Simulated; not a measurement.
Single-point calculation, with input and output: SiHSF₂ (charge −1)

- system: SiHSF₂, charge −1
- method: wB97M-V/6-31G*, RKS

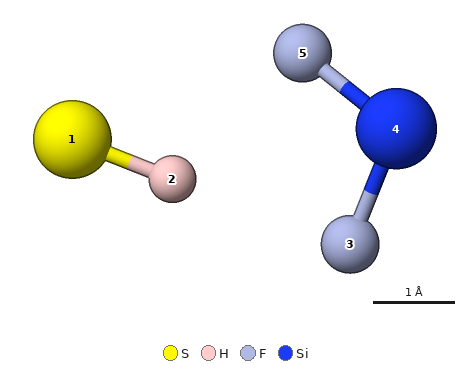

*The structure (ball-and-stick view, seen at a tilt; atoms are numbered from 1 in the order of the input).*

Bond lengths as drawn: F–Si 1.60 Å and H–S 1.35 Å.

## The input
```yaml
crystal:
  periodic: [false, false, false]
  atoms:
    - {symbol: S, position_ang: [0.574700, -0.187900, 0.295500]}
    - {symbol: H, position_ang: [-0.574700, 0.187900, -0.295500]}
    - {symbol: F, position_ang: [-2.944660, 0.606210, -0.711530]}
    - {symbol: Si, position_ang: [-2.692110, 2.131630, -0.294220]}
    - {symbol: F, position_ang: [-1.662950, 1.939280, 0.917680]}
basis:
  gaussian:
    orbitals: "6-31G*"
total_charge: -1
hamiltonian:
  xc: {name: wB97M-V}
```

Hardware: 1 thread of Intel Xeon @ 2.50GHz (Skylake/Cascade Lake), 189 GiB of memory available, shared host.

Run as:
```bash
dft run in.yaml --threads 1 --pin off --max-ram 2610MiB --events-out events.jsonl --progress --plain --runs-dir runs
```

## Log
```
Functional definition: wB97M-V
  name "wB97M-V"
  parameter omega = 0.3/bohr
  parameter cx = 0.15
  parameter cx01 = 1.007
  parameter cx10 = 0.259
  parameter css00 = 0.443
  parameter css04 = -1.437
  parameter css10 = -4.535
  parameter css20 = -3.390
  parameter css43 = 4.278
  parameter cos00 = 1.000
  parameter cos10 = 1.358
  parameter cos20 = 2.924
  parameter cos21 = -8.812
  parameter cos60 = -1.390
  parameter cos61 = 9.142
  parameter b = 6.0
  parameter c = 0.01
  gx(w, u) = 1 - cx + cx01*u + cx10*w
  gss(w, u) = css00 + css04*u^4 + css10*w + css20*w^2 + css43*w^4*u^3
  gos(w, u) = cos00 + cos10*w + (cos20 + cos21*u)*w^2 + (cos60 + cos61*u)*w^6
  exchange = spin_sum(e_x_unif_sr(omega)*gx(b97_w, b97_u_x)) + cx*exact_x_sr(omega) + exact_x_lr(omega)
  correlation = spin_sum(e_c_pw_mod_same_spin*gss(b97_w, b97_u_same))
      + integral(e_c_pw_mod_opposite_spin*gos(b97_w_opposite, b97_u_opposite)) + vv10(b, c)
615 factors; integrals over basis functions are off by at most 1.0e-3 eV
158 factors; integrals over basis functions are off by at most 2.2e-5 eV
mean field evaluation 1: about -24160.0610 eV, gradient 2.4e1 eV
mean field evaluation 2: about -24161.5685 eV, gradient 1.3e1 eV
mean field evaluation 4: about -24162.0265 eV, gradient 1.4e0 eV
mean field evaluation 8: about -24162.1003 eV, gradient 3.5e-2 eV
mean field evaluation 16: about -24162.1003 eV, gradient 3.6e-4 eV
mean field -24162.10030407 eV, -887.9408085148 hartree, gradient 3.0e-5 eV, S^2 0.000000; 0 other end points of the search recorded, 0 dependent functions left out
reference -24162.10034282 eV, -887.9408099388 hartree; 25, 25 occupied and 45, 45 virtual orbitals, 615 factors
Total energy: -24162.10034282 eV, -887.9408099388 hartree
```

## Key numbers

```tsv
quantity	value
outcome	converged
total energy	−887.940810 hartree
basis functions	70
SCF solution under orbital rotations	stable
wall time	14 s
peak memory	0.18 GiB
```
